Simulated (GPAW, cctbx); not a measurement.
# MgBr₂: does the functional change the density? PBE, LDA and r²SCAN

MgBr₂, trigonal, space group P3̄m1 (No. 164); a = 3.892 Å and c = 7.069 Å. The same cell was run with PBE, LDA and r²SCAN in GPAW, and the bars show how far three structure factors of the conventional cell lie from those by PBE. The cell and the atoms were relaxed with PBE first. Core electrons are frozen as in free atoms, for r²SCAN as in those by PBE.

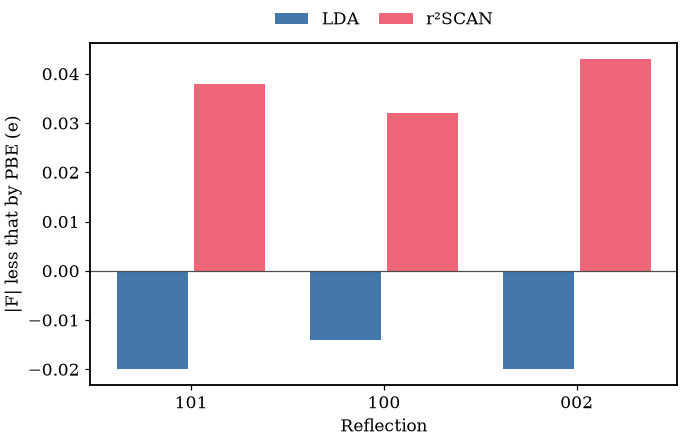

| functional | F(101) (e) | F(100) (e) | F(002) (e) |
| --- | --- | --- | --- |
| PBE | 47.470 | 20.852 | 44.799 |
| LDA | 47.450 | 20.838 | 44.779 |
| r²SCAN | 47.508 | 20.884 | 44.842 |

The largest difference is 0.043 e, by r²SCAN on 002. For comparison, bonding itself changes |F| of 002 by 0.200 e with PBE, so the choice of functional is a small correction to it.

Values given without a source come from calculations.

Run times and hardware (MgBr2), all on 1 thread of Intel Xeon at 2.80GHz (Skylake/Cascade Lake), shared host:

| program | run | level | atoms | k-mesh | cutoff | runs | wall time |
| --- | --- | --- | --- | --- | --- | --- | --- |
| GPAW | SCF and density | PBE | 3 | 6×6×3 | 450 eV | 1 | 20 s |
| cctbx | structure factors | – | – | – | – | 3 | 0.42 to 0.83 s each |
| GPAW | SCF and density | LDA | 3 | 6×6×3 | 450 eV | 1 | 16 s |
| GPAW | SCF and density | r2SCAN | 3 | 6×6×3 | 450 eV | 1 | 58 s |

Each time is that of one step. Some steps read the files of earlier runs, which need not all be listed here.
